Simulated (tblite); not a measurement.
**Geometry relaxation of C$_{5}$H$_{14}$BNSi (part 1 of 3)**

The run: geometry relaxation of C$_{5}$H$_{14}$BNSi, SMILES [SiH3]CBNC1CCC1. Method and program: GFN2-xTB geometry optimisation, gas phase (tblite 0.8.0).

It belongs to a series of runs on one base structure; here: CH2 inserted into a C-C bond.

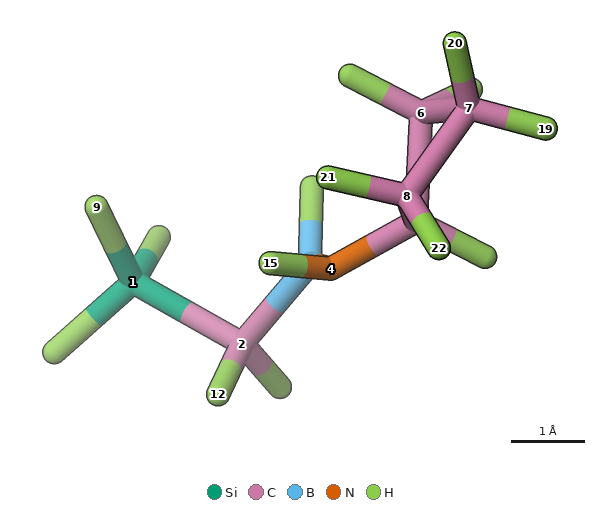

**Figure 1.** The input geometry (stick view, seen at a tilt; atoms are numbered from 1 in the order of the input).

**Key numbers**

- outcome: converged
- total energy: −646.2002 eV
- hardware: 1 CPU thread, shared host
- wall time: 3.7 s
- peak memory: 0.18 GiB

**The input**
```
{"job": {"kind": "relax", "xc": "GFN2-xTB", "basis": "xTB"}, "charge": 0, "multiplicity": 1}
Si    -3.657300     0.462500     0.045300
C     -2.517900    -0.987200    -0.030300
B     -1.085500    -0.455500    -0.478900
N      0.058200    -0.590100     0.451600
C      1.362000    -0.580500    -0.120200
C      1.742500     0.680000    -0.897000
C      3.131700     0.471900    -0.279200
C      2.391900    -0.138400     0.908700
H     -3.030300     1.657700     0.626900
H     -4.079400     0.769100    -1.326700
H     -4.837000     0.147600     0.870400
H     -2.413600    -1.395300     1.024100
H     -2.885900    -1.802100    -0.670000
H     -1.081500     0.421300    -1.280800
H     -0.049700    -0.087100     1.347600
H      1.662300    -1.489200    -0.669300
H      1.267500     1.606600    -0.521100
H      1.767200     0.582600    -1.990400
H      3.735500    -0.294500    -0.778100
H      3.709400     1.374500    -0.044900
H      1.890600     0.621900     1.578900
H      2.909200    -0.956200     1.430900
```

The first line tells a small driver script what to run in tblite; the rest is the geometry in Å.

Launched with:
```bash
OMP_NUM_THREADS=1 python <driver script> task.json out
```

**The program's output**
```
step      E/eV     max force
  0    -644.50821    2.421
  1    -644.83941    1.104
  2    -645.03556    0.913
  3    -645.16167    1.025
  4    -645.26253    0.799
  5    -645.34439    0.779
  6    -645.44523    0.958
  7    -645.55447    1.087
  8    -645.65362    0.955
  9    -645.74180    0.639
 10    -645.80783    0.797
 11    -645.85907    0.671
 12    -645.88362    1.079
 13    -645.91259    0.313
 14    -645.92404    0.301
 15    -645.93587    0.306
 16    -645.94518    0.240
 17    -645.95297    0.180
 18    -645.96105    0.183
 19    -645.97041    0.225
 20    -645.97902    0.223
 21    -645.98525    0.153
 22    -645.98957    0.145
 23    -645.99356    0.152
 24    -645.99784    0.153
 25    -646.00174    0.136
 26    -646.00509    0.121
 27    -646.00846    0.146
 28    -646.01245    0.171
 29    -646.01697    0.159
 30    -646.02132    0.135
 31    -646.02521    0.135
 32    -646.02881    0.127
 33    -646.03216    0.127
 34    -646.03482    0.115
 35    -646.03668    0.112
 36    -646.03825    0.099
 37    -646.04021    0.108
 38    -646.04281    0.106
 39    -646.04569    0.106
 40    -646.04832    0.104
 41    -646.05061    0.112
 42    -646.05284    0.107
 43    -646.05539    0.113
 44    -646.05838    0.113
 45    -646.06147    0.114
 46    -646.06418    0.116
 47    -646.06641    0.099
 48    -646.06844    0.086
 49    -646.07026    0.096
 50    -646.07180    0.080
 51    -646.07307    0.087
 52    -646.07429    0.086
 53    -646.07562    0.087
 54    -646.07715    0.092
 55    -646.07860    0.095
 56    -646.07990    0.105
 57    -646.08088    0.083
 58    -646.08186    0.063
 59    -646.08244    0.058
 60    -646.08351    0.072
 61    -646.08427    0.064
 62    -646.08491    0.048
 63    -646.08541    0.059
 64    -646.08598    0.073
 65    -646.08659    0.070
 66    -646.08723    0.051
 67    -646.08785    0.056
 68    -646.08849    0.061
 69    -646.08912    0.055
 70    -646.08970    0.051
 71    -646.09022    0.059
 72    -646.09075    0.060
 73    -646.09139    0.067
 74    -646.09212    0.060
 75    -646.09282    0.046
 76    -646.09345    0.055
 77    -646.09411    0.076
 78    -646.09491    0.087
 79    -646.09586    0.075
 80    -646.09698    0.075
 81    -646.09807    0.064
 82    -646.09889    0.058
 83    -646.10022    0.073
 84    -646.10141    0.070
 85    -646.10233    0.063
 86    -646.10301    0.057
 87    -646.10363    0.064
 88    -646.10428    0.075
 89    -646.10509    0.059
 90    -646.10594    0.045
 91    -646.10620    0.039
 92    -646.10642    0.032
 93    -646.10668    0.031
 94    -646.10694    0.033
 95    -646.10714    0.025
 96    -646.10727    0.024
 97    -646.10737    0.022
 98    -646.10751    0.029
 99    -646.10773    0.034
100    -646.10800    0.042
101    -646.10825    0.037
102    -646.10847    0.037
103    -646.10868    0.034
104    -646.10893    0.037
105    -646.10921    0.036
106    -646.10948    0.034
107    -646.10976    0.038
108    -646.11018    0.049
109    -646.11093    0.073
110    -646.11213    0.086
111    -646.11350    0.069
112    -646.11455    0.070
113    -646.11524    0.080
114    -646.11607    0.070
115    -646.11730    0.085
116    -646.11842    0.063
117    -646.11957    0.074
118    -646.12059    0.089
119    -646.12167    0.082
120    -646.12289    0.074
121    -646.12355    0.061
122    -646.12391    0.059
123    -646.12422    0.037
124    -646.12447    0.023
125    -646.12464    0.030
126    -646.12483    0.031
127    -646.12506    0.039
128    -646.12537    0.059
129    -646.12578    0.060
130    -646.12620    0.047
131    -646.12660    0.049
132    -646.12694    0.043
133    -646.12739    0.061
134    -646.12775    0.056
135    -646.12811    0.046
136    -646.12846    0.061
137    -646.12879    0.054
138    -646.12920    0.061
139    -646.12983    0.079
140    -646.13056    0.084
141    -646.13165    0.100
142    -646.13293    0.133
143    -646.13541    0.145
144    -646.13770    0.176
145    -646.13968    0.123
146    -646.14074    0.136
147    -646.14275    0.113
148    -646.14457    0.086
149    -646.14782    0.111
150    -646.15006    0.154
151    -646.15255    0.125
152    -646.15343    0.120
153    -646.15439    0.059
154    -646.15493    0.060
155    -646.15569    0.044
156    -646.15604    0.057
157    -646.15642    0.041
158    -646.15682    0.045
159    -646.15742    0.060
160    -646.15801    0.065
161    -646.15845    0.051
162    -646.15869    0.031
163    -646.15888    0.033
164    -646.15911    0.045
165    -646.15938    0.044
166    -646.15965    0.042
167    -646.15990    0.030
168    -646.16013    0.035
169    -646.16041    0.043
170    -646.16070    0.043
171    -646.16104    0.037
172    -646.16136    0.041
173    -646.16170    0.039
174    -646.16209    0.037
175    -646.16259    0.050
176    -646.16312    0.039
177    -646.16347    0.116
178    -646.16387    0.051
179    -646.16413    0.037
180    -646.16439    0.031
181    -646.16458    0.030
182    -646.16480    0.035
183    -646.16499    0.035
184    -646.16520    0.036
185    -646.16540    0.036
186    -646.16560    0.038
187    -646.16583    0.038
188    -646.16616    0.036
189    -646.16658    0.047
190    -646.16704    0.061
191    -646.16758    0.067
192    -646.16832    0.059
193    -646.16949    0.100
194    -646.17120    0.139
195    -646.17328    0.167
196    -646.17529    0.146
197    -646.17695    0.096
198    -646.17862    0.090
199    -646.18001    0.092
200    -646.18119    0.072
201    -646.18221    0.099
202    -646.18300    0.065
203    -646.18386    0.058
204    -646.18484    0.067
205    -646.18564    0.055
206    -646.18611    0.072
207    -646.18683    0.049
208    -646.18755    0.057
209    -646.18814    0.062
210    -646.18857    0.065
211    -646.18903    0.041
212    -646.18952    0.048
213    -646.18975    0.045
214    -646.18994    0.043
215    -646.19009    0.048
216    -646.19029    0.023
217    -646.19045    0.026
218    -646.19058    0.022
219    -646.19066    0.017
220    -646.19071    0.016
221    -646.19075    0.016
222    -646.19080    0.017
223    -646.19086    0.018
224    -646.19093    0.020
225    -646.19101    0.021
226    -646.19110    0.019
227    -646.19121    0.023
228    -646.19134    0.022
229    -646.19152    0.029
230    -646.19172    0.034
231    -646.19192    0.031
232    -646.19213    0.028
233    -646.19239    0.034
234    -646.19275    0.043
235    -646.19325    0.043
236    -646.19381    0.043
237    -646.19444    0.048
238    -646.19522    0.061
239    -646.19612    0.073
240    -646.19675    0.081
241    -646.19641    0.133
242    -646.19777    0.043
243    -646.19807    0.035
244    -646.19867    0.044
245    -646.19881    0.053
246    -646.19904    0.030
247    -646.19923    0.024
248    -646.19934    0.029
249    -646.19943    0.022
250    -646.19950    0.020
251    -646.19956    0.015
252    -646.19962    0.016
253    -646.19969    0.018
254    -646.19978    0.017
255    -646.19988    0.020
256    -646.19995    0.023
257    -646.20002    0.016
258    -646.20007    0.013
259    -646.20011    0.011
260    -646.20014    0.012
261    -646.20016    0.009
```

**Trajectory as extended XYZ (Å, eV, eV/Å), 22 of the 262 frames kept, from step=0 to step=261**
```
22
Properties=species:S:1:pos:R:3:forces:R:3 step=0 energy=-644.50821
Si   -3.6573    0.4625    0.0453   -1.0920   0.7740  -0.1050
C    -2.5179   -0.9872   -0.0303    1.4210  -1.1200   1.1700
B    -1.0855   -0.4555   -0.4789    0.0120   0.6700   1.3730
N     0.0582   -0.5901    0.4516   -2.2280  -0.4300  -0.8450
C     1.3620   -0.5805   -0.1202   -0.7000   1.0880   1.0870
C     1.7425    0.6800   -0.8970    1.2080  -0.0320  -1.5040
C     3.1317    0.4719   -0.2792    0.3480   1.2520   0.9150
C     2.3919   -0.1384    0.9087    0.5580  -0.7760   0.4590
H    -3.0303    1.6577    0.6269    0.0120  -0.0450   0.0100
H    -4.0794    0.7691   -1.3267   -0.0650   0.0990   0.0520
H    -4.8370    0.1476    0.8704    0.0680   0.0240  -0.0670
H    -2.4136   -1.3953    1.0241   -0.2060   0.0500  -1.1240
H    -2.8859   -1.8021   -0.6700    0.0340   0.3720   0.2700
H    -1.0815    0.4213   -1.2808    0.4550  -0.7990  -0.5420
H    -0.0497   -0.0871    1.3476    0.2250  -0.9420  -0.7790
H     1.6623   -1.4892   -0.6693   -0.5380   0.2270   0.3500
H     1.2675    1.6066   -0.5211    0.1800  -0.7070  -0.4400
H     1.7672    0.5826   -1.9904   -0.4840   0.4310   0.2090
H     3.7355   -0.2945   -0.7781   -0.1690   0.4460   0.0070
H     3.7094    1.3745   -0.0449    0.1380  -0.2410  -0.2950
H     1.8906    0.6219    1.5789    1.0110  -0.8630  -0.5140
H     2.9092   -0.9562    1.4309   -0.1870   0.5190   0.3150
22
Properties=species:S:1:pos:R:3:forces:R:3 step=12 energy=-645.88362
Si   -3.7834    0.5057    0.0805    0.1690   0.0040   0.0250
C    -2.5042   -0.9088    0.0600   -0.6330   0.0890  -0.0290
B    -1.1209   -0.4070   -0.4496   -0.0590   0.1670  -0.2830
N    -0.0357   -0.3698    0.4025    0.2150  -0.6540   0.8310
C     1.3211   -0.4563   -0.0590    0.2140   0.0620  -0.2350
C     1.8416    0.6973   -0.9407   -0.1410  -0.0470  -0.0540
C     3.1964    0.5372   -0.2421    0.0000   0.1370  -0.1060
C     2.4633   -0.1407    0.9161   -0.0210  -0.0640   0.0510
H    -3.1055    1.6851    0.6394   -0.1600   0.0260   0.0690
H    -4.1637    0.8229   -1.3043   -0.0790  -0.0250   0.1160
H    -4.9742    0.1693    0.8877    0.1600   0.0280  -0.1290
H    -2.4736   -1.4229    1.0203    0.0560   0.1130   0.0870
H    -2.8664   -1.6399   -0.6579   -0.1480  -0.1580  -0.0780
H    -0.9815   -0.0670   -1.5716    0.0600  -0.1380   0.1260
H    -0.1403   -0.6587    1.3882    0.1110   0.2230  -0.7570
H     1.4987   -1.4300   -0.5633   -0.0370   0.2850   0.2080
H     1.3222    1.6151   -0.6679    0.1460   0.0360   0.0140
H     1.7965    0.5828   -2.0184    0.0580  -0.1130  -0.0610
H     3.8496   -0.1442   -0.7846   -0.0510  -0.0680   0.0420
H     3.7532    1.4368   -0.0204    0.0650   0.2380   0.0910
H     2.1515    0.5807    1.6648   -0.0690   0.1170   0.0480
H     2.9449   -0.9682    1.4178    0.1450  -0.2570   0.0240
22
Properties=species:S:1:pos:R:3:forces:R:3 step=25 energy=-646.00174
Si   -3.7982    0.5594    0.0771    0.0340  -0.0340   0.0050
C    -2.5585   -0.8778    0.0473    0.0760  -0.0710   0.0010
B    -1.1151   -0.4983   -0.4801   -0.0890   0.0840   0.0600
N    -0.0173   -0.5079    0.3680   -0.0470  -0.0140  -0.0930
C     1.3554   -0.4580   -0.0679    0.0240  -0.0520  -0.0290
C     1.8524    0.7005   -0.9517    0.0850   0.0360   0.0130
C     3.2004    0.5840   -0.2249    0.0640   0.0060   0.0560
C     2.4799   -0.1345    0.9288    0.0380   0.0230  -0.0190
H    -3.2129    1.7454    0.7050    0.0330   0.0610   0.0030
H    -4.2450    0.8774   -1.2808    0.0150   0.0440  -0.0080
H    -4.9706    0.1755    0.8702   -0.0570  -0.0300   0.0180
H    -2.5214   -1.3359    1.0392    0.0310   0.0860   0.0170
H    -2.9841   -1.6415   -0.6085    0.0080   0.0340  -0.0250
H    -0.9288   -0.2048   -1.6026   -0.0390  -0.0820  -0.0040
H    -0.1128   -0.7426    1.3453    0.0250   0.0050   0.0310
H     1.6024   -1.3985   -0.5737    0.0140  -0.1250  -0.0400
H     1.3556    1.6402   -0.7256   -0.0930  -0.0300   0.0490
H     1.8410    0.5413   -2.0271    0.0220  -0.0250   0.0220
H     3.8814   -0.0878   -0.7447    0.0010   0.0100  -0.0090
H     3.7299    1.5045    0.0082   -0.0680   0.0410   0.0390
H     2.1673    0.5606    1.7071   -0.0600  -0.0100  -0.0530
H     2.9885   -0.9821    1.3889   -0.0180   0.0430  -0.0340
22
Properties=species:S:1:pos:R:3:forces:R:3 step=37 energy=-646.04021
Si   -3.8017    0.6036    0.0939    0.0150   0.0130  -0.0050
C    -2.5506   -0.8281    0.0745   -0.0490  -0.0040   0.0250
B    -1.1105   -0.5491   -0.5063    0.0710   0.0570  -0.0190
N     0.0159   -0.5920    0.3020    0.0600   0.0180   0.0610
C     1.3972   -0.5313   -0.1207   -0.0120   0.0040  -0.0360
C     1.8669    0.6718   -0.9659   -0.0330  -0.0290   0.0190
C     3.1893    0.6350   -0.1877   -0.0110   0.0130  -0.0240
C     2.4729   -0.1531    0.9165   -0.0690  -0.0300  -0.0390
H    -3.2471    1.8025    0.7373    0.0040  -0.0470   0.0130
H    -4.2458    0.9678   -1.2556    0.0470  -0.0160   0.0030
H    -4.9865    0.1622    0.8520    0.0580   0.0480  -0.0230
H    -2.5080   -1.2363    1.0849    0.0560  -0.0030   0.0920
H    -3.0045   -1.6071   -0.5404   -0.0480  -0.0460  -0.0270
H    -0.9618   -0.3531   -1.6541    0.0320   0.0090  -0.0210
H    -0.0625   -0.7587    1.2968   -0.0530  -0.0010  -0.0420
H     1.6697   -1.4723   -0.6187   -0.0020   0.0360  -0.0040
H     1.2793    1.5554   -0.7220    0.0090  -0.0210  -0.0830
H     1.9124    0.5397   -2.0445   -0.0200   0.0070   0.0500
H     3.9339    0.0287   -0.6984    0.0280  -0.0230   0.0050
H     3.6403    1.5839    0.0884   -0.0510   0.0630   0.0290
H     2.0681    0.5151    1.6759    0.0100  -0.0590   0.0240
H     3.0225   -0.9653    1.3897   -0.0410   0.0110   0.0020
22
Properties=species:S:1:pos:R:3:forces:R:3 step=50 energy=-646.07180
Si   -3.7387    0.6437    0.1061    0.0480  -0.0250  -0.0050
C    -2.5200   -0.8125    0.1149    0.0140  -0.0440   0.0120
B    -1.1055   -0.5850   -0.5552   -0.0760  -0.0230   0.0100
N     0.0216   -0.6400    0.2451   -0.0640   0.0250  -0.0300
C     1.3970   -0.5760   -0.1738   -0.0060  -0.0350   0.0560
C     1.8534    0.6404   -1.0015   -0.0160  -0.0320   0.0050
C     3.1205    0.7044   -0.1358   -0.0010   0.0310  -0.0190
C     2.4237   -0.1898    0.9010    0.0660   0.0380  -0.0030
H    -3.1812    1.8072    0.8070    0.0210  -0.0030  -0.0230
H    -4.0914    1.0189   -1.2667    0.0020   0.0160   0.0350
H    -4.9569    0.2340    0.8231    0.0070   0.0240  -0.0380
H    -2.3919   -1.1367    1.1517   -0.0510   0.0050   0.0020
H    -3.0248   -1.6359   -0.3962    0.0030   0.0120  -0.0170
H    -0.9615   -0.4243   -1.7099   -0.0550   0.0030   0.0270
H    -0.0695   -0.7810    1.2411    0.0020  -0.0110   0.0160
H     1.6754   -1.5102   -0.6761    0.0370  -0.0280   0.0000
H     1.1918    1.4882   -0.8367    0.0250   0.0070  -0.0420
H     1.9808    0.4750   -2.0677    0.0250   0.0450  -0.0030
H     3.9675    0.2059   -0.6034   -0.0160   0.0120  -0.0060
H     3.4302    1.6921    0.1973   -0.0030   0.0010   0.0280
H     1.9628    0.3994    1.6940    0.0230  -0.0440  -0.0060
H     3.0063   -0.9981    1.3392    0.0150   0.0240  -0.0030
```

Hardware: one thread of Arm Neoverse N1. The machine was shared with other jobs.
